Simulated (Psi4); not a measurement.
**CH2BrF (bromofluoromethane) at M06-L/cc-pVDZ**

Aim: the energy change on altering one bond length of CH2BrF (bromofluoromethane) at M06-L/cc-pVDZ, from 2 runs. 

Program for the calculation: Psi4 1.11.

## 1. The molecule

CH2BrF: 5 atoms, total charge 0, spin state singlet. As SMILES, `FCBr`. The shape is that of a PBE0-D4/def2-TZVP optimisation.

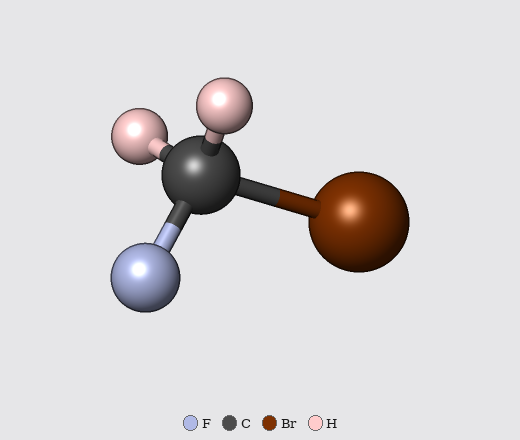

Viewed from a chosen angle; fluorine light blue, carbon dark grey, bromine brown, hydrogen pink.

## 2. The energy at M06-L/cc-pVDZ

Input file run_ase.py:

```python
import numpy as np
from ase.calculators.psi4 import Psi4
from ase import Atoms

mol = Atoms(['F', 'C', 'Br', 'H', 'H'], positions=[
    [0.686900, 1.170700, 0.163000],
    [0.150000, -0.066700, 0.076600],
    [-1.544900, -0.012500, -0.855200],
    [0.807700, -0.713600, -0.500400],
    [-0.049700, -0.451500, 1.074600],
])
calc = Psi4(atoms=mol, method='m06-l', basis='cc-pVDZ', memory='1600MB', num_threads=1, charge=0, multiplicity=1, label='psi4-calc', reference='rks')
calc.psi4.set_options({'puream': True, 'e_convergence': 1e-09, 'd_convergence': 1e-08, 'scf_type': 'pk', 'dft_radial_points': 99, 'dft_spherical_points': 590})
mol.calc = calc

print(f'energy: {mol.get_potential_energy():.6f} eV')
```

Launch:

```sh
python run_ase.py
```

psi4-calc.dat:

```text
=> Loading Basis Set <=

    Name: CC-PVDZ
    Role: ORBITAL
    Keyword: BASIS

         ---------------------------------------------------------
                                   SCF
                              RKS Reference
                        1 Threads,   1525 MiB Core
         ---------------------------------------------------------

  ==> Geometry <==

    Molecular point group: c1
    Full point group: C1

    Geometry (in Angstrom), charge = 0, multiplicity = 1:

       Center              X                  Y                   Z               Mass
    ------------   -----------------  -----------------  -----------------  -----------------
         F            1.636643005271     0.998450177808     0.724913571234    18.998403162730
         C            1.099743005271    -0.238949822192     0.638513571234    12.000000000000
         BR          -0.595156994729    -0.184749822192    -0.293286428766    78.918337600000
         H            1.757443005271    -0.885849822192     0.061513571234     1.007825032230
         H            0.900043005271    -0.623749822192     1.636513571234     1.007825032230

  Running in c1 symmetry.

  Rotational constants: A =      1.35540  B =      0.12546  C =      0.11748 [cm^-1]
  Rotational constants: A =  40633.87763  B =   3761.05139  C =   3521.83045 [MHz]
  Nuclear repulsion =  165.599950115926788

  Charge       = 0
  Multiplicity = 1
  Electrons    = 52
  Nalpha       = 26
  Nbeta        = 26

  ==> Algorithm <==

  SCF Algorithm Type is PK.
  DIIS enabled.
  MOM disabled.
  Fractional occupation disabled.
  Guess Type is SAD.
  Energy threshold   = 1.00e-09
  Density threshold  = 1.00e-08
  Integral threshold = 1.00e-12

  ==> Primary Basis <==

  Basis Set: CC-PVDZ
    Blend: CC-PVDZ
    Number of shells: 29
    Number of basis functions: 65
    Number of Cartesian functions: 69
    Spherical Harmonics?: true
    Max angular momentum: 2

[... 45 lines left out ...]
    Weights Tolerance      =       1.00E-15
[... 47 lines left out ...]
                        Total Energy        Delta E     RMS |[F,P]|
[... 1 line left out ...]
   @RKS iter SAD: -2711.53871212880085   -2.71154e+03   0.00000e+00
   @RKS iter   1: -2712.99760918881520   -1.45890e+00   9.89870e-03 DIIS/ADIIS
   @RKS iter   2: -2713.05430056510295   -5.66914e-02   7.50382e-03 DIIS/ADIIS
   @RKS iter   3: -2713.14872832853553   -9.44278e-02   1.41560e-03 DIIS/ADIIS
   @RKS iter   4: -2713.15258753759781   -3.85921e-03   4.56010e-04 DIIS/ADIIS
   @RKS iter   5: -2713.15314091023356   -5.53373e-04   5.86296e-05 DIIS
   @RKS iter   6: -2713.15314566941424   -4.75918e-06   3.88242e-05 DIIS
   @RKS iter   7: -2713.15314782041105   -2.15100e-06   1.24243e-05 DIIS
   @RKS iter   8: -2713.15314805164371   -2.31233e-07   1.40073e-06 DIIS
   @RKS iter   9: -2713.15314805673370   -5.08999e-09   2.47702e-07 DIIS
   @RKS iter  10: -2713.15314805690286   -1.69166e-10   2.87353e-08 DIIS
   @RKS iter  11: -2713.15314805690377   -9.09495e-13   5.37186e-09 DIIS
  Energy and wave function converged.
[... 1 line left out ...]
  ==> Post-Iterations <==

   Electrons on quadrature grid:
      Ntotal   =   51.9999999685 ; deviation = -3.152e-08

    Orbital Energies [Eh]
    ---------------------

    Doubly Occupied:

       1A   -482.180225     2A    -62.436668     3A    -56.143967
       4A    -56.140376     5A    -56.140176     6A    -24.525602
       7A    -10.188814     8A     -8.724130     9A     -6.498990
[... 5 lines of this table left out ...]
      25A     -0.271492    26A     -0.260474

    Virtual:

      27A     -0.023218    28A      0.070627    29A      0.094794
      30A      0.104134    31A      0.389237    32A      0.408268
      33A      0.445947    34A      0.458093    35A      0.491819
[... 9 lines of this table left out ...]
      63A      3.782297    64A      3.843909    65A      4.052073

    Final Occupation by Irrep:
              A
    DOCC [    26 ]
    NA   [    26 ]
    NB   [    26 ]

  @RKS Final Energy: -2713.15314805690377

   => Energetics <=

    Nuclear Repulsion Energy =            165.5999501159267879
    One-Electron Energy =               -4103.2676479596348145
    Two-Electron Energy =                1332.3661200066999299
    DFT Exchange-Correlation Energy =    -107.8515702198956632
    Empirical Dispersion Energy =           0.0000000000000000
    VV10 Nonlocal Energy =                  0.0000000000000000
    Total Energy =                      -2713.1531480569037740

Computation Completed

Properties will be evaluated at   0.000000,   0.000000,   0.000000 [a0]

Properties computed using the SCF density matrix

 Multipole Moments:

 ------------------------------------------------------------------------------------
     Multipole            Electronic (a.u.)      Nuclear  (a.u.)        Total (a.u.)
 ------------------------------------------------------------------------------------

 L = 1.  Multiply by 2.5417464519 to convert [e a0] to [Debye]
 Dipole X            :         -5.6500233            5.9625324            0.3125091
 Dipole Y            :          0.2680589           -0.8002815           -0.5322226
 Dipole Z            :         -3.1207061            3.3794080            0.2587020
 Magnitude           :                                                    0.6692157

 ------------------------------------------------------------------------------------

	total time  =         18 seconds =       0.30 minutes
```

The script printed:

```text
energy: -73828.657655 eV
```

Run time: 20 s. Hardware: 1 thread of AMD EPYC 9R45 (Zen 5), shared host; peak memory 1.1 GiB.

## 3. The distorted shape at the same level

Input file ch2brf.xyz:

```xyz
5
CH2BrF
F      0.358027     1.494173     0.451521
C     -0.178873     0.256773     0.365121
Br    -1.873773     0.310973    -0.566679
H      0.807700    -0.713600    -0.500400
H     -0.378573    -0.128027     1.363121
```

Input file ch2brf.py:

```python
import psi4

psi4.set_memory(1600000000)
psi4.set_num_threads(1)
psi4.core.set_output_file('psi4.out', False)

with open('ch2brf.xyz') as f:
    atoms = ''.join(f.readlines()[2:])
geom = psi4.geometry('0 1\n' + atoms + 'symmetry c1')

psi4.set_options({
    'basis': 'cc-pVDZ',
    'puream': True,
    'e_convergence': 1e-09,
    'd_convergence': 1e-08,
    'scf_type': 'pk',
    'dft_radial_points': 99,
    'dft_spherical_points': 590,
})

energy_value = psi4.energy("m06-l", molecule=geom)
print('E =', round(energy_value, 9))
for k, v in sorted(psi4.core.scalar_variables().items()):
    print(f'{k:45s} {v:18.10f}')
```

Launch:

```sh
python ch2brf.py
```

psi4.out:

```text
=> Loading Basis Set <=

    Name: CC-PVDZ
    Role: ORBITAL
    Keyword: BASIS

         ---------------------------------------------------------
                                   SCF
                              RKS Reference
                        1 Threads,   1525 MiB Core
         ---------------------------------------------------------

  ==> Geometry <==

    Molecular point group: c1
    Full point group: C1

    Geometry (in Angstrom), charge = 0, multiplicity = 1:

       Center              X                  Y                   Z               Mass
    ------------   -----------------  -----------------  -----------------  -----------------
         F            1.633681874544     1.001362687620     0.727511377678    18.998403162730
         C            1.096781874544    -0.236037312380     0.641111377678    12.000000000000
         BR          -0.598118125456    -0.181837312380    -0.290688622322    78.918337600000
         H            2.083354874544    -1.206410312380    -0.224409622322     1.007825032230
         H            0.897081874544    -0.620837312380     1.639111377678     1.007825032230

  Running in c1 symmetry.

  Rotational constants: A =      1.17964  B =      0.12446  C =      0.11660 [cm^-1]
  Rotational constants: A =  35364.74019  B =   3731.19281  C =   3495.60599 [MHz]
  Nuclear repulsion =  163.117488730874044

  Charge       = 0
  Multiplicity = 1
  Electrons    = 52
  Nalpha       = 26
  Nbeta        = 26

  ==> Algorithm <==

  SCF Algorithm Type is PK.
  DIIS enabled.
  MOM disabled.
  Fractional occupation disabled.
  Guess Type is SAD.
  Energy threshold   = 1.00e-09
  Density threshold  = 1.00e-08
  Integral threshold = 1.00e-12

  ==> Primary Basis <==

  Basis Set: CC-PVDZ
    Blend: CC-PVDZ
    Number of shells: 29
    Number of basis functions: 65
    Number of Cartesian functions: 69
    Spherical Harmonics?: true
    Max angular momentum: 2

[... 45 lines left out ...]
    Weights Tolerance      =       1.00E-15
[... 49 lines left out ...]
   @RKS iter SAD: -2711.39749211551816   -2.71140e+03   0.00000e+00
[... 1 line left out ...]
   @RKS iter   2: -2712.89285932191297    2.65847e-02   9.06361e-03 DIIS/ADIIS
[... 1 line left out ...]
   @RKS iter   4: -2713.07976616978976   -2.12254e-02   8.14926e-04 DIIS/ADIIS
[... 1 line left out ...]
   @RKS iter   6: -2713.08147309240167   -1.21415e-04   1.14507e-04 DIIS/ADIIS
[... 1 line left out ...]
   @RKS iter   8: -2713.08149589591312   -1.96390e-06   7.10255e-06 DIIS
[... 1 line left out ...]
   @RKS iter  10: -2713.08149605551353   -5.10954e-09   2.02508e-07 DIIS
[... 1 line left out ...]
   @RKS iter  12: -2713.08149605563995   -1.36424e-11   1.21641e-08 DIIS
[... 1 line left out ...]
  Energy and wave function converged.
[... 1 line left out ...]
  ==> Post-Iterations <==

   Electrons on quadrature grid:
      Ntotal   =   51.9999999867 ; deviation = -1.327e-08

    Orbital Energies [Eh]
    ---------------------

    Doubly Occupied:

       1A   -482.187440     2A    -62.443741     3A    -56.151114
       4A    -56.147394     5A    -56.147283     6A    -24.541890
       7A    -10.222358     8A     -8.731076     9A     -6.506111
[... 5 lines of this table left out ...]
      25A     -0.275864    26A     -0.257539

    Virtual:

      27A     -0.065240    28A     -0.015368    29A      0.084714
      30A      0.094767    31A      0.397569    32A      0.417133
      33A      0.433957    34A      0.454891    35A      0.466639
[... 9 lines of this table left out ...]
      63A      3.746807    64A      3.802461    65A      4.038639

    Final Occupation by Irrep:
              A
    DOCC [    26 ]
    NA   [    26 ]
    NB   [    26 ]

  @RKS Final Energy: -2713.08149605563585

   => Energetics <=

    Nuclear Repulsion Energy =            163.1174887308740438
    One-Electron Energy =               -4098.0219128814005671
    Two-Electron Energy =                1329.5240923338978973
    DFT Exchange-Correlation Energy =    -107.7011642390070136
    Empirical Dispersion Energy =           0.0000000000000000
    VV10 Nonlocal Energy =                  0.0000000000000000
    Total Energy =                      -2713.0814960556358528

Computation Completed

Properties will be evaluated at   0.000000,   0.000000,   0.000000 [a0]

Properties computed using the SCF density matrix

 Multipole Moments:

 ------------------------------------------------------------------------------------
     Multipole            Electronic (a.u.)      Nuclear  (a.u.)        Total (a.u.)
 ------------------------------------------------------------------------------------

 L = 1.  Multiply by 2.5417464519 to convert [e a0] to [Debye]
 Dipole X            :         -6.1596487            6.2930346            0.1333859
 Dipole Y            :          0.7354338           -1.1253569           -0.3899232
 Dipole Z            :         -2.7918539            3.0894578            0.2976039
 Magnitude           :                                                    0.5083305

 ------------------------------------------------------------------------------------

	total time  =         21 seconds =       0.35 minutes
```

The script printed:

```text
E = -2713.081496056
CURRENT ENERGY                                  -2713.0814960556
CURRENT REFERENCE ENERGY                        -2713.0814960556
DD SOLVATION ENERGY                                 0.0000000000
DFT FUNCTIONAL TOTAL ENERGY                     -2713.0814960556
DFT TOTAL ENERGY                                -2713.0814960556
DFT VV10 ENERGY                                     0.0000000000
DFT XC ENERGY                                    -107.7011642390
GRID ELECTRONS ALPHA                               25.9999999934
GRID ELECTRONS BETA                                25.9999999934
GRID ELECTRONS TOTAL                               51.9999999867
NUCLEAR REPULSION ENERGY                          163.1174887309
ONE-ELECTRON ENERGY                             -4098.0219128814
PCM POLARIZATION ENERGY                             0.0000000000
PE ENERGY                                           0.0000000000
SCF ITERATION ENERGY                            -2713.0814960556
SCF ITERATIONS                                     13.0000000000
SCF TOTAL ENERGY                                -2713.0814960556
TWO-ELECTRON ENERGY                              1329.5240923339
XC GRID RADIAL POINTS                              99.0000000000
XC GRID SPHERICAL POINTS                          590.0000000000
XC GRID TOTAL POINTS                           275695.0000000000
```

Wall time 22 s (1 thread of AMD EPYC 9R45 (Zen 5), shared host); peak memory 1 GiB.

## 4. What came out

Level: M06-L/cc-pVDZ.

```
                                                         quantity           value
                                        first shape: total energy  -2713.15315 Eh
                                       first shape: dipole moment          1.70 D
                                         first shape: HOMO energy        -7.09 eV
                                         first shape: LUMO energy        -0.63 eV
                                       first shape: HOMO–LUMO gap         6.46 eV
                                    distorted shape: total energy  -2713.08150 Eh
                                   distorted shape: dipole moment          1.29 D
                                     distorted shape: HOMO energy        -7.01 eV
                                     distorted shape: LUMO energy        -1.78 eV
                                   distorted shape: HOMO–LUMO gap         5.23 eV
energy change with the C2–H4 bond stretched from 1.088 to 1.632 Å        1.950 eV
```

In words: One bond (distorted shape) is far stretched, which a spin-restricted single reference describes badly; a broken-symmetry solution may lie lower. With the C2–H4 bond stretched from 1.088 to 1.632 Å the energy rises by 1.95 eV (188 kJ/mol). The first shape isn't relaxed at this level, so the change isn't measured from a minimum. A restricted reference can't describe the breaking bond well at this length.
